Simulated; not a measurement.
# Ca2Se: candidate structures, part 4 of 4

2 trial structures of Ca2Se are relaxed, then compared.

DFT PBE, scalar-relativistic, plane waves, PAW. Earlier steps stand in the parts before.

### 9 Full relaxation (candidate B)

File input.yaml:

```yaml
crystal:
  lattice:
    - [-1.8446565385, 1.8446565385, 6.5921770664]
    - [1.8446565385, -1.8446565385, 6.5921770664]
    - [1.8446565385, 1.8446565385, -6.5921770664]
  atoms:
    - { symbol: Ca, position: [0.6321886212, 0.6321886212, 0.0] }
    - { symbol: Ca, position: [0.3678113788, 0.3678113788, 0.0] }
    - { symbol: Se, position: [0.0, 0.0, 0.0] }
basis:
  ecutwfc: 420
kpoints:
  mp_grid: { grid: [18, 18, 18] }
hamiltonian:
  xc: pbe
scf:
  occupations: { method: gaussian, width: 0.1 }
output:
  forces: true
  stress: true
  eigenvalues: true
  write_density: true
  write_potential: true
  elf: true
  volumetric_format: npy
relax:
  adjacent_minimum: "off"
  f_tol: 0.01
  max_steps: 80
  cell: { stress_tol: 0.05 }
```

Launch:

```sh
> dft run input.yaml --threads 1 --pin off --max-ram 2560MiB --backend cpu --events-out ev --progress --plain --runs-dir out
```

Output:

```text
Warning: RAYON_NUM_THREADS=1 ignored (pool sized by the plan → 1); use --threads N
basis.fft_grid_basis auto: the FFT boxes are laid along the combinations [[1, -1, 0], [0, 1, 0], [1, 0, 1]] of the cell's own vectors, 5.217, 7.090 and 3.689 Å long. The dense box has 36×48×25 points. Along the cell's own vectors, as sized, it would have 48×48×48, 2.56 times as many. Of the 16 symmetry operations that the crystal satisfies within crystal.symmetry.tolerance (time reversal apart; of a slab, those that keep its plane) the dense box along the cell's own vectors carries 16, and the one as laid loses 14 of those. basis.fft_grid_basis: typed keeps the cell's own vectors: state it where this run's energies or levels are differenced outside the engine with another run's, or held beside a run that keeps those vectors. Those combinations have planes normal to reciprocal vector 3, as the cell's own vectors have. Each planar average written beside output.write_density, output.write_potential has a row for each plane of the box: 25. The volumetric files lie along those combinations, not along the cell's own vectors: a cube or XSF file states them, and fields.json those of NumPy files.
Engine: dft, x86_64-unknown-linux-gnu
Pseudopotentials: kind: paw
Pseudopotential: Ca, paw, valence charge 10, recommended cutoff 420 eV (normal), Ca.paw
Pseudopotential: Se, paw, valence charge 16, recommended cutoff 420 eV (normal), Se.paw
Functional definition: PBE
  parameter kappa = 0.804
  parameter beta = 0.06672455060314922
  exchange = pbe_x(kappa = kappa, mu = beta*pi^2/3)
  correlation = pbe_c(beta = beta)
Crystal: 3 atoms, lattice volume = 89.726 Å³
Basis set: ecut = 420 eV, 1739 PW (Γ), FFT grids on a1−a2, a2, a1+a3, exchange–correlation on 72×96×50 points (8 copies of the dense FFT grid, shifted against one another)
Bands: 22, of which v1, the nominal top of the filled ones, is band 18 counted from 1 (17 counted from 0)
Symmetry: 16 space group operations
Space group: I4/mmm (ITA 139), of the structure as read, at distance tolerance 4.5e-5 Å
k-points: 480 of 5832
Non-local potential: Ca, projectors of the file, l = 0: 3, l = 1: 2, l = 2: 2
Non-local potential: Se, projectors of the file, l = 0: 2, l = 1: 2, l = 2: 3, l = 3: 1
PAW form: soft (Blöchl's): semilocal exchange-correlation on the pseudo side does not see the compensation charge
PAW one-centre angular grid: Ca, 110 points (default); XC on 64 Gauss nodes
PAW one-centre angular grid: Se, 590 points (default); XC on 64 Gauss nodes
Initial density: superposition of atomic densities (neutral atoms: chi_scale 0, normalization atom), corrected by the library's trained network
Initial wavefunctions: pseudopotential atomic-orbital guess
Functional: x = pbe(κ = 0.804, μ = 0.2195149727645171), c = pbe(β = 0.06672455060314922)
SCF iter   1: F=—  HF=-9106.213175 eV  |F-HF|=—  |Δ(HF+E_count)|=         —  Δρ=2.92e-3  dr2=3.48e-2  ethr=1.77e-3  ⟨swp⟩=7.6  Hψ=59785  notcnv=0
preconditioner: auto → Kerker (q_TF=auto, 2.343 Å⁻¹)  [metal: Δε(μ)=0.004 eV  Ē_g=4.403 eV  σ=0.100 eV  W_gap=0.02  n_scr=20 (ndim 8)  ℏωp=11.1 eV  f_vac=0.000  D(μ)=1.37/eV (n_scr^D=2)]
SCF iter   2: F=—  HF=-9106.209377 eV  |F-HF|=—  |Δ(HF+E_count)|=   3.80e-3  Δρ=2.13e-3  dr2=2.24e-2  ethr=9.68e-5  ⟨swp⟩=1.0  Hψ=14400  notcnv=0
SCF iter   3: F=—  HF=-9106.203973 eV  |F-HF|=—  |Δ(HF+E_count)|=   5.40e-3  Δρ=8.60e-4  dr2=4.60e-3  ethr=6.22e-5  ⟨swp⟩=2.0  Hψ=11541  notcnv=0
SCF iter   4: F=—  HF=-9106.202589 eV  |F-HF|=—  |Δ(HF+E_count)|=   1.38e-3  Δρ=3.02e-4  dr2=3.57e-4  ethr=1.28e-5  ⟨swp⟩=2.9  Hψ=19120  notcnv=0
SCF iter   5: F=—  HF=-9106.202438 eV  |F-HF|=—  |Δ(HF+E_count)|=   1.51e-4  Δρ=2.16e-4  dr2=1.11e-4  ethr=9.93e-7  ⟨swp⟩=2.0  Hψ=19214  notcnv=0
SCF iter   6: F=—  HF=-9106.202421 eV  |F-HF|=—  |Δ(HF+E_count)|=   1.72e-5  Δρ=7.04e-5  dr2=1.08e-5  ethr=3.09e-7  ⟨swp⟩=2.0  Hψ=12376  notcnv=0
SCF iter   7: F=—  HF=-9106.202421 eV  |F-HF|=—  |Δ(HF+E_count)|=   1.32e-7  Δρ=1.90e-5  dr2=5.23e-7  ethr=2.99e-8  ⟨swp⟩=3.0  Hψ=19830  notcnv=0  defer=1
SCF iter   8: F=-9106.202421 eV  HF=-9106.202421 eV  |F-HF|=1.82e-10  |Δ(HF+E_count)|=   7.06e-8  Δρ=4.39e-6  dr2=2.10e-8  ethr=2.78e-10  ⟨swp⟩=10.0  Hψ=83277  notcnv=0
SCF 1 converged in 8 iterations: F = -9106.202421 eV  dr2 = 2.10e-8
  Residual-converged pass: ⟨swp⟩=1.0  Hψ=12480  notcnv=0  max |occ|·‖R‖ = 7.1e-9 eV (tolerance 1.0e-8 eV)  dr2=2.10e-8  dr2_onsite=1.60e-9  max |Δocc| = 5.0e-11
relax step   1: F+E_penalty+E_count = -9106.20242117 eV  Δ(F+E_penalty+E_count) = +0.000e0 eV  max|allowed force component| = 5.331e-4 eV/Å  Δτ_max = 0.0000 Å  P = -0.075 GPa  Ω = 89.726 Å³  (8 SCF iters, dr2 threshold 1.00e-7 eV, accepted)
Crystal: 3 atoms, lattice volume = 89.334 Å³
Basis set: ecut = 420 eV, 1737 PW (Γ), FFT grids on a1−a2, a2, a1+a3, exchange–correlation on 72×96×50 points (8 copies of the dense FFT grid, shifted against one another)
Initial density: handed on by an earlier stage of this run
Initial wavefunctions: those handed on with the density
iter 1 solved again at ethr=1.55e-6 eV; its pass at ethr=3.10e-3 eV (dr2=5.58e-4 eV) is discarded
SCF iter   1: F=—  HF=-9106.202536 eV  |F-HF|=—  |Δ(HF+E_count)|=         —  Δρ=5.10e-4  dr2=6.15e-4  ethr=1.55e-6  ⟨swp⟩=2.2  Hψ=65362  notcnv=0
preconditioner: auto → Kerker (q_TF=auto, 2.345 Å⁻¹)  [metal: Δε(μ)=0.006 eV  Ē_g=4.446 eV  σ=0.100 eV  W_gap=0.03  n_scr=20 (ndim 8)  ℏωp=11.1 eV  f_vac=0.000  D(μ)=1.44/eV (n_scr^D=2)]
SCF iter   2: F=—  HF=-9106.202431 eV  |F-HF|=—  |Δ(HF+E_count)|=   1.05e-4  Δρ=2.61e-4  dr2=2.58e-4  ethr=1.55e-6  ⟨swp⟩=2.4  Hψ=15663  notcnv=0
SCF iter   3: F=—  HF=-9106.202366 eV  |F-HF|=—  |Δ(HF+E_count)|=   6.43e-5  Δρ=8.68e-5  dr2=5.30e-5  ethr=7.16e-7  ⟨swp⟩=2.7  Hψ=17554  notcnv=0
SCF iter   4: F=—  HF=-9106.202355 eV  |F-HF|=—  |Δ(HF+E_count)|=   1.18e-5  Δρ=5.84e-5  dr2=1.24e-5  ethr=1.47e-7  ⟨swp⟩=2.0  Hψ=19211  notcnv=0
SCF iter   5: F=—  HF=-9106.202351 eV  |F-HF|=—  |Δ(HF+E_count)|=   3.89e-6  Δρ=2.73e-5  dr2=1.62e-6  ethr=3.43e-8  ⟨swp⟩=2.6  Hψ=18752  notcnv=0
SCF iter   6: F=—  HF=-9106.202350 eV  |F-HF|=—  |Δ(HF+E_count)|=   3.23e-7  Δρ=7.43e-6  dr2=7.60e-8  ethr=4.49e-9  ⟨swp⟩=2.4  Hψ=15187  notcnv=0
SCF iter   7: F=-9106.202350 eV  HF=-9106.202350 eV  |F-HF|=2.98e-10  |Δ(HF+E_count)|=   4.00e-9  Δρ=1.97e-6  dr2=4.42e-9  ethr=2.03e-10  ⟨swp⟩=8.4  Hψ=66000  notcnv=0
SCF 2 converged in 7 iterations: F = -9106.202350 eV  dr2 = 4.42e-9
relax step   2: F+E_penalty+E_count = -9106.20235038 eV  Δ(F+E_penalty+E_count) = +7.079e-5 eV  max|allowed force component| = 3.209e-2 eV/Å  Δτ_max = 0.0064 Å  P = +0.037 GPa  Ω = 89.334 Å³  energy of the carried Pulay correction = +1.725e-5 eV  (7 SCF iters, dr2 threshold 7.30e-8 eV, rejected (line search))
Crystal: 3 atoms, lattice volume = 89.525 Å³
iter 1 solved again at ethr=6.54e-7 eV; its pass at ethr=3.10e-3 eV (dr2=2.35e-4 eV) is discarded
SCF iter   1: F=—  HF=-9106.202619 eV  |F-HF|=—  |Δ(HF+E_count)|=         —  Δρ=3.57e-4  dr2=2.68e-4  ethr=6.54e-7  ⟨swp⟩=2.8  Hψ=64994  notcnv=0
preconditioner: auto → Kerker (q_TF=auto, 2.344 Å⁻¹)  [metal: Δε(μ)=0.004 eV  Ē_g=4.467 eV  σ=0.100 eV  W_gap=0.02  n_scr=20 (ndim 8)  ℏωp=11.1 eV  f_vac=0.000  D(μ)=1.45/eV (n_scr^D=2)]
SCF iter   2: F=—  HF=-9106.202572 eV  |F-HF|=—  |Δ(HF+E_count)|=   4.69e-5  Δρ=1.83e-4  dr2=1.12e-4  ethr=6.54e-7  ⟨swp⟩=2.3  Hψ=15751  notcnv=0
SCF iter   3: F=—  HF=-9106.202544 eV  |F-HF|=—  |Δ(HF+E_count)|=   2.79e-5  Δρ=5.51e-5  dr2=2.19e-5  ethr=3.12e-7  ⟨swp⟩=2.5  Hψ=14387  notcnv=0
SCF iter   4: F=—  HF=-9106.202540 eV  |F-HF|=—  |Δ(HF+E_count)|=   4.27e-6  Δρ=3.54e-5  dr2=4.05e-6  ethr=6.08e-8  ⟨swp⟩=2.0  Hψ=19210  notcnv=0
SCF iter   5: F=—  HF=-9106.202539 eV  |F-HF|=—  |Δ(HF+E_count)|=   1.40e-6  Δρ=1.89e-5  dr2=7.86e-7  ethr=1.12e-8  ⟨swp⟩=2.0  Hψ=19227  notcnv=0
SCF iter   6: F=—  HF=-9106.202538 eV  |F-HF|=—  |Δ(HF+E_count)|=   5.11e-7  Δρ=4.55e-6  dr2=2.39e-8  ethr=2.18e-9  ⟨swp⟩=2.0  Hψ=12549  notcnv=0
SCF iter   7: F=—  HF=-9106.202538 eV  |F-HF|=—  |Δ(HF+E_count)|=   7.63e-9  Δρ=1.12e-6  dr2=1.23e-9  ethr=6.63e-11  ⟨swp⟩=2.1  Hψ=14267  notcnv=0
SCF iter   8: F=—  HF=-9106.202538 eV  |F-HF|=—  |Δ(HF+E_count)|=  5.64e-10  Δρ=2.53e-7  dr2=7.83e-11  ethr=3.41e-12  ⟨swp⟩=2.2  Hψ=13423  notcnv=0
SCF iter   9: F=-9106.202538 eV  HF=-9106.202538 eV  |F-HF|=0.00e0  |Δ(HF+E_count)|=  3.27e-11  Δρ=7.32e-8  dr2=5.75e-12  ethr=1.00e-12  ⟨swp⟩=5.2  Hψ=45146  notcnv=0
SCF 3 converged in 9 iterations: F = -9106.202538 eV  dr2 = 5.75e-12
relax step   3: F+E_penalty+E_count = -9106.20253831 eV  Δ(F+E_penalty+E_count) = -1.171e-4 eV  max|allowed force component| = 2.117e-3 eV/Å  Δτ_max = 0.0013 Å  P = -0.007 GPa  Ω = 89.525 Å³  energy of the carried Pulay correction = +8.852e-6 eV  (9 SCF iters, accepted)
Initial wavefunctions: pseudopotential atomic-orbital guess (no wavefunctions were taken with the density)
iter 1 solved again at ethr=4.69e-8 eV; its pass at ethr=3.10e-3 eV (dr2=1.69e-5 eV) is discarded
SCF iter   1: F=—  HF=-9106.202528 eV  |F-HF|=—  |Δ(HF+E_count)|=         —  Δρ=2.24e-6  dr2=5.47e-10  ethr=4.69e-8  ⟨swp⟩=3.1  Hψ=89198  notcnv=0
eigensolver tolerance schedule: the retry pair's looser diagonalisation over-reported the residual by 30881.42 of it (diagonalisation noise at 0.88 of the residual, at the tolerance the schedule requests for it); recorded, not acted on — ethr = c·dr2/N_el stays at c = 1.0e-1
preconditioner: auto → Kerker (q_TF=auto, 2.344 Å⁻¹)  [metal: Δε(μ)=0.004 eV  Ē_g=4.462 eV  σ=0.100 eV  W_gap=0.02  n_scr=20 (ndim 8)  ℏωp=11.1 eV  f_vac=0.000  D(μ)=1.45/eV (n_scr^D=2)]
SCF iter   2: F=—  HF=-9106.202529 eV  |F-HF|=—  |Δ(HF+E_count)|=   1.38e-6  Δρ=1.19e-6  dr2=2.00e-10  ethr=1.52e-12  ⟨swp⟩=3.0  Hψ=23302  notcnv=0
SCF iter   3: F=—  HF=-9106.202529 eV  |F-HF|=—  |Δ(HF+E_count)|=  1.26e-10  Δρ=5.31e-7  dr2=3.64e-11  ethr=1.00e-12  ⟨swp⟩=2.0  Hψ=18887  notcnv=0
SCF iter   4: F=-9106.202529 eV  HF=-9106.202529 eV  |F-HF|=0.00e0  |Δ(HF+E_count)|=  3.46e-11  Δρ=3.58e-8  dr2=8.48e-13  ethr=1.00e-12  ⟨swp⟩=5.8  Hψ=48855  notcnv=0
SCF 4 converged in 4 iterations: F = -9106.202529 eV  dr2 = 8.48e-13
relax step   4: F+E_penalty+E_count = -9106.20252917 eV  Δ(F+E_penalty+E_count) = +9.140e-6 eV  max|allowed force component| = 2.118e-3 eV/Å  Δτ_max = 0.0000 Å  P = -0.007 GPa  Ω = 89.525 Å³  stress off target by 2.85e-2 GPa  SCF on the basis re-selected at this cell (its energy is not comparable with the rows above)  (4 SCF iters)
basis re-selected at this cell: Δ(F+E_penalty+E_count) = +9.140e-6 eV, ΔP = -0.000 GPa vs the last step (what re-selecting the basis moved, of the pressure what is left beyond the Pulay correction that the steps carried, after the strain that the cell walked since its last selection, with what the two solves' SCF thresholds leave and, on support functions, any second-order correction that the steps lacked; it is no measure of the basis error at this ecutwfc). This SCF's stress stands 2.85e-2 GPa from its target on what of the cell is left free (relax.cell.stress_tol is 5.00e-2 GPa) and its largest allowed force component is 2.12e-3 eV/Å (relax.f_tol is 1.00e-2 eV/Å): within both
SCF converged after 4 iterations
Free energy (F): -9106.202529 eV
Harris-Foulkes:  -9106.202529 eV  (|F-HF|=0.00e0)
Internal energy: -9106.195289 eV  (E = F + TS)
E sigma→0 (E₀):  -9106.198909 eV
Entropy (-TS):   -0.007240 eV (-2.413 meV/atom)
Fermi energy:    7.868554 eV
--- Per-component energies (eV) ---
  E_band       = -694.707499
  E_kinetic    = 673.773060
  E_local      = -4528.989213  (includes V_loc(G=0)·N_el)
  E_nonlocal   = -469.088624
  E_hartree    = 1990.049415
  E_xc         = -378.995143
  E_vxc        = -440.986052  (∫ρ·V_xc dr)
  E_paw        = -3627.604552  (= ΣΔE_a)
  E_vpaw       = 90.485084  (= ΣTr[D̂ρ^β])
  E_aug_tail   = -0.000606  (compensation charges beyond the density's cutoff)
  E_ewald      = -2765.339626
  E_smearing   = -0.007240  (= −TS)
  E_closure    = 0.000000  (closes the sum)
  Σ components = -9106.202529   (vs F -9106.202529, Δ=0.00e0)
--- Forces (eV/Å), atoms counted from 1 ---
  atom   1  Ca     0.00000000    -0.00000000    -0.00211758
  atom   2  Ca     0.00000000    -0.00000000     0.00211758
  atom   3  Se     0.00000000     0.00000000     0.00000000
  max |Σ_I F_I| component: 3.12e-17 eV/Å
--- Stress (GPa, compression-positive) ---
        0.003861       0.000000       0.000000
        0.000000       0.003861       0.000000
       -0.000000       0.000000      -0.028497
  P = ⅓ Tr σ = -0.0069 GPa (-0.069 kbar)
--- Band table (eV; the first three rows and the last of 480) ---
  k-point 0: bands = ["-40.1732", "-40.1707", "-40.1707", "-40.1543", "-40.1521", "-34.2809", "-34.2646", "-15.3656", "-15.2199", "-15.2199", "-15.2190", "-15.2190", "-15.1783", "-5.9346", "3.2097", "5.2166", "5.6416", "5.6416", "8.5628", "8.7971", "8.9251", "10.4229"]
  k-point 1: bands = ["-40.1732", "-40.1707", "-40.1707", "-40.1543", "-40.1520", "-34.2802", "-34.2641", "-15.3632", "-15.2251", "-15.2234", "-15.2230", "-15.2226", "-15.1777", "-5.9078", "3.2623", "5.0696", "5.4865", "5.7271", "8.7339", "8.8086", "9.0322", "10.2780"]
  k-point 2: bands = ["-40.1731", "-40.1707", "-40.1707", "-40.1543", "-40.1519", "-34.2782", "-34.2626", "-15.3564", "-15.2397", "-15.2339", "-15.2336", "-15.2332", "-15.1766", "-5.8310", "3.4109", "4.7605", "5.1158", "5.8891", "8.8424", "9.1473", "9.2862", "10.0826"]
  k-point 479: bands = ["-40.1732", "-40.1707", "-40.1707", "-40.1543", "-40.1521", "-34.2756", "-34.2700", "-15.3135", "-15.2327", "-15.2327", "-15.2323", "-15.2061", "-15.2061", "-5.9224", "2.7650", "5.6412", "5.6412", "6.9474", "7.7484", "8.1942", "9.3227", "9.3516"]
--- Relaxed structure (3 steps of the walk, 2 accepted, 1 SCFs on fresh bases) ---
  F+E_penalty+E_count = -9106.20252917 eV   max|allowed force component| = 2.118e-3 eV/Å   (the final SCF, on the basis selected at the relaxed cell)
  cell:  # Å, volume = 89.5248 Å³
    - [-1.8443986742275378, 1.8443986742275378, 6.579211314139683]
    - [1.8443986742275378, -1.8443986742275378, 6.579211314139683]
    - [1.8443986742275378, 1.8443986742275378, -6.579211314139683]
  atoms:
    - { symbol: Ca, position: [0.6322877922154488, 0.6322877922154488, -5.401150464055561e-35] }
    - { symbol: Ca, position: [0.36771220778455094, 0.36771220778455094, -1.413917370610685e-35] }
    - { symbol: Se, position: [-1.0964533280025964e-20, -1.0964533280025946e-20, 7.776063149022958e-35] }
```

It took 1.9 min on 1 thread of Intel Xeon 6975P-C (Granite Rapids), shared host; peak memory 1 GiB.

Relaxation path:

| step | energy from step 1 (eV/cell) | largest force component (eV/Å) | pressure (GPa) | volume (Å³) |
| --- | --- | --- | --- | --- |
| 1 | 0.0000 | 0.0005 | -0.07 | 89.73 |
| 2 | 0.0001 | 0.0321 | 0.04 | 89.33 |
| 3 | -0.0001 | 0.0021 | -0.01 | 89.52 |
| 4 | -0.0001 | 0.0021 | -0.01 | 89.52 |

Step 1 is the start. Step 4 repeats the geometry before it on a plane-wave basis chosen anew for that cell, so its energy need not be comparable with the rows above. Step 2 was tried and not accepted.

Lengths and angles in the start's conventional setting:

|  | before | after | change |
| --- | --- | --- | --- |
| a (Å) | 3.689 | 3.689 | 0.0 % |
| b (Å) | 3.689 | 3.689 | 0.0 % |
| c (Å) | 13.184 | 13.158 | -0.2 % |
| volume (Å³/atom) | 29.91 | 29.84 | -0.2 % |
| shortest distance (Å) | 3.137 | 3.136 | 0.0 % |
| space group (0.01 Å) | I4/mmm | I4/mmm | same |

Forces and stress were held to the start's 16 operations: a distortion of lower symmetry was not tested.

Axes a, b and c in the maps are those of this run's conventional cell (a, b, c = 3.689, 3.689, 13.158 Å).

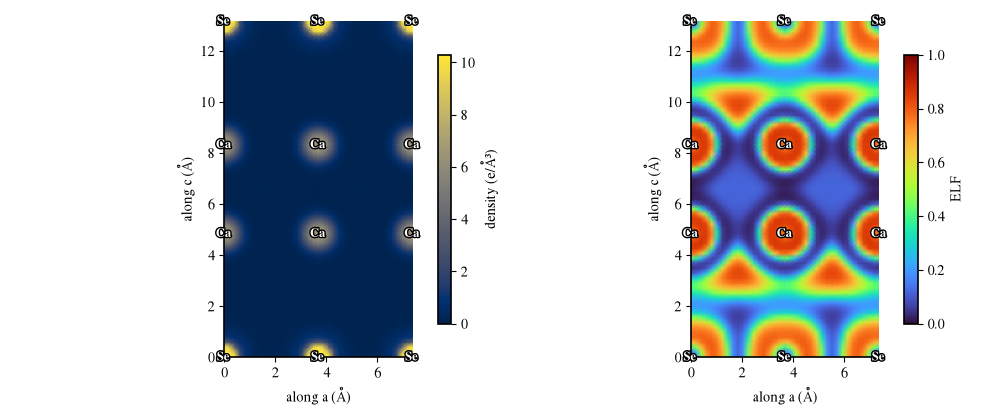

Density (left) and ELF (right) in a lattice plane of the grid's cell (edges 3.69 and 13.16 Å, at 0.000 of the third edge), which holds Ca and Se. Only atoms in the plane are labelled; the density scale stops at 10.29 e/Å³. Both are smooth fields of the valence electrons: close to the nuclei they are not physical.

Maxima of ELF outside the ion cores: 0.83 between the atoms, 2.4 Å from Ca; 0.81 in the shell around Se, 0.9 Å from Se.

### 10 What came out

The summary covers parts 1 to 4.

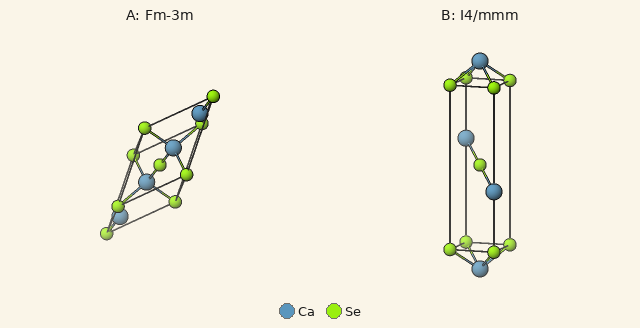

The relaxed structures, one cell each, at one scale.

Formation energies count from the elements, computed with the same settings in runs not shown here.

```
candidate                                start  space group at the end  atoms  volume (Å³/atom)  energy above the lowest (meV/atom)  gap on the mesh (eV)  formation energy (eV/atom)
        B  MoSi2 (C11b) type (I4/mmm, No. 139)                  I4/mmm      3             29.84                                 0.0                  0.00                      -1.133
        A  anti-fluorite type (Fm-3m, No. 225)                   Fm-3m      3             29.14                               184.3                  0.00                      -0.948
```

**Reading.** The lowest is B, in I4/mmm; A follows 184 meV/atom higher. The ranking holds among these candidates alone. With -1.13 eV/atom the lowest lies under the elements, which doesn't yet make it stable against other compounds of them. The final runs have no spin polarisation, so no magnetic state was tried and one may lie lower.
